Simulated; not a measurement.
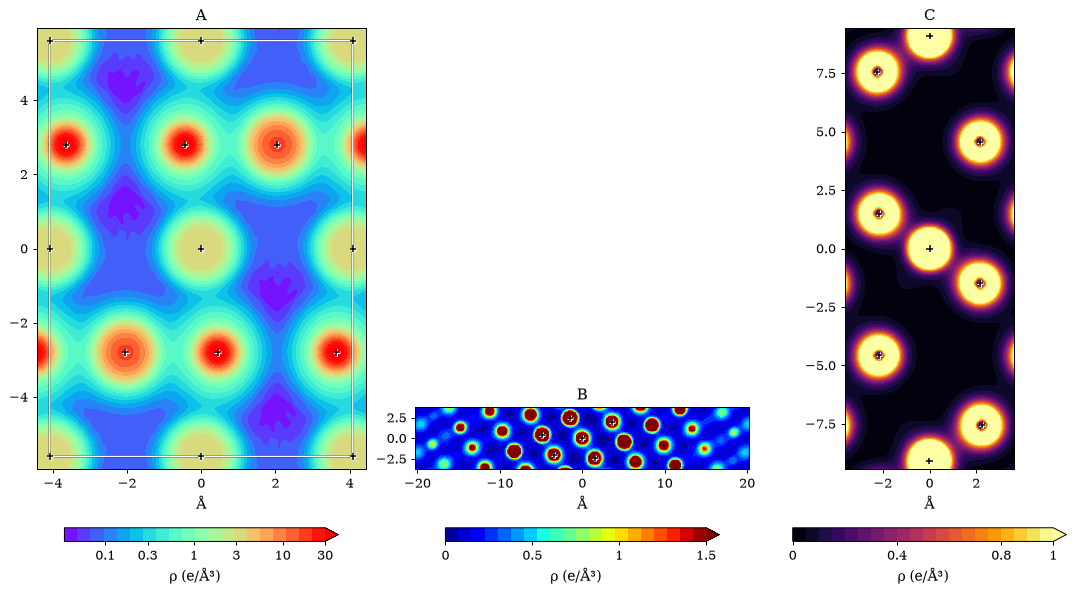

The valence charge density (pseudo) of 3 systems, each on a plane through atoms (crosses mark nuclei in the plane).

Level of theory: DFT, PBEsol, plane waves, PAW.

System 1: Y2HgSe4, the (001) plane of the conventional cell. Space group Cmmm; a cell that goes back to a database of computed crystals (as listed there, or changed since), not necessarily the ambient phase; started from the Cu2WS4-111 prototype, which need not be the ambient phase; changed on purpose from its base cell (shaken).

System 2: Lu3SbAs4, the (111) plane of the conventional cell. Space group R-3m; a cell that goes back to a database of computed crystals (as listed there, or changed since), not necessarily the ambient phase; started from the Mg3ZnO4-166 prototype, which need not be the ambient phase; changed on purpose from its base cell (shaken).

```
Lu Sb As
1.0
     3.98272    0.00007   -0.00002
    -1.99130    3.44913    0.00000
    -0.00017   -0.00014   39.58437
Lu Sb As
9 3 12
Direct
  0.99987 0.99988 0.25225
  0.66654 0.33321 0.58559
  0.33321 0.66654 0.91892
  0.99982 0.99984 0.00000
  0.66649 0.33317 0.33334
  0.33316 0.66650 0.66667
  0.66656 0.33323 0.08108
  0.33323 0.66657 0.41441
  0.99990 0.99990 0.74775
  0.33333 0.66667 0.16667
  0.00000 0.00000 0.50000
  0.66667 0.33333 0.83333
  0.33321 0.66654 0.04086
  0.99988 0.99988 0.37420
  0.66654 0.33321 0.70753
  0.99990 0.99990 0.12327
  0.66656 0.33323 0.45660
  0.33323 0.66656 0.78994
  0.66658 0.33325 0.21006
  0.33325 0.66658 0.54340
  0.99992 0.99991 0.87673
  0.33321 0.66653 0.29247
  0.99988 0.99987 0.62580
  0.66654 0.33320 0.95914
```

System 3: YBiCl6, the (010) plane of the conventional cell. Space group R-3; a cell that goes back to a database of computed crystals (as listed there, or changed since), not necessarily the ambient phase; started from the TiCuF6-2 prototype, which need not be the ambient phase.

```
CELL_PARAMETERS angstrom
3.32689 -5.64587 -0.15282
3.22764 5.70411 0.10322
0.14199 -0.41042 18.18974
ATOMIC_POSITIONS crystal
Y 0.00000 0.00000 0.50000
Y 0.33333 0.66667 0.16667
Y 0.66667 0.33333 0.83333
Bi 0.00000 0.00000 0.00000
Bi 0.66667 0.33333 0.33333
Bi 0.33333 0.66667 0.66667
Cl 0.00010 0.34057 0.08458
Cl 0.33343 0.00723 0.75125
Cl 0.66677 0.67390 0.41792
Cl 0.33323 0.32610 0.58208
Cl 0.99990 0.65943 0.91542
Cl 0.66657 0.99277 0.24875
Cl 0.00728 0.67384 0.24877
Cl 0.67395 0.00717 0.58211
Cl 0.34061 0.34051 0.91544
Cl 0.65939 0.65949 0.08456
Cl 0.32605 0.99283 0.41789
Cl 0.99272 0.32616 0.75123
Cl 0.00712 0.33320 0.41790
Cl 0.34045 0.99987 0.08456
Cl 0.67378 0.66653 0.75123
Cl 0.32622 0.33347 0.24877
Cl 0.65955 0.00013 0.91544
Cl 0.99288 0.66680 0.58210
```

> Match each panel to its system.

Panel A is system 1, Y2HgSe4: the plane holds Y, Hg and Se. Hg–Se (2.48 Å): ρ at the midpoint is about 0.57 e/Å³. Panel B is system 2, Lu3SbAs4: the plane holds Lu, Sb and As. Lu–As (2.81 Å): ρ at the midpoint is about 0.28 e/Å³. Panel C is system 3, YBiCl6: the plane holds Y, Bi and Cl. Y–Cl (2.63 Å): ρ is about 0.33 e/Å³ halfway.

Timing: 3 timed runs behind this (PBEsol relaxation; inputs of 7 to 8 atoms) needed 27 s to 7.6 min of wall time each, on 4 threads of Arm Neoverse V2 or Intel Xeon 6975P-C (Granite Rapids). Launch command: `dft run input.yaml --threads 4 --pin off --max-ram 4608MiB --backend cpu --events-out ev --progress --plain --runs-dir out`. The hosts were shared, and the program was a development build.
